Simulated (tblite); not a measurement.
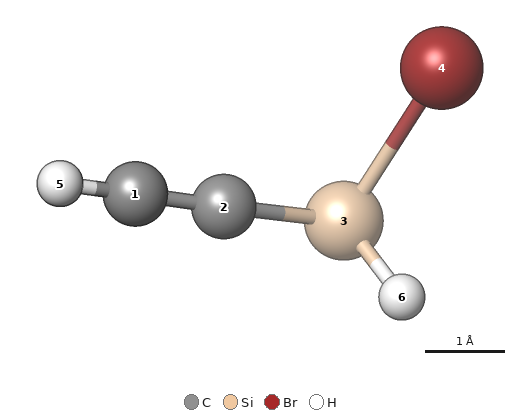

Figure 1. The structure (ball-and-stick view, seen at a tilt; atoms are numbered from 1 in the order of the input).

Relaxed scan of C2H2BrSi (charge −1)

C2H2BrSi, charge −1, computed with GFN2-xTB relaxed scan under a harmonic restraint, gas phase (tblite 0.8.0).

Input
```
{"job": {"xc": "GFN2-xTB", "basis": "xTB", "coordinate": [["t", [5, 1, 3, 2], 0.3333333333333333], ["t", [1, 3, 5, 2], 0.3333333333333333], ["t", [3, 5, 1, 2], 0.3333333333333333]], "kind": "drive"}, "charge": -1, "multiplicity": 1}
C      1.728404     0.091059    -0.166840
C      0.563721    -0.092657     0.090239
Si    -1.105591    -0.204074     0.911742
Br    -2.299561     1.380701    -0.561969
H      2.735239     0.226886    -0.461363
H     -1.619090    -1.399925     0.166617
```

The first line tells a small driver script what to run in tblite; the rest is the geometry in Å.

Run on 1 CPU thread, shared host.

Launched with:
```bash
OMP_NUM_THREADS=1 python <driver script> task.json out
```

The program's output
```
point  coordinate     E/eV
  0     50.400     -305.89990
  1     58.700     -305.70709
```

Summary

```csv
quantity,value
outcome,converged
peak memory,0.18 GiB
```

Cost: the tblite run behind this (6 atoms in its input) took 0.16 s (wall time) on one thread of Arm Neoverse V2. The machine was shared with other jobs, which can slow a run.
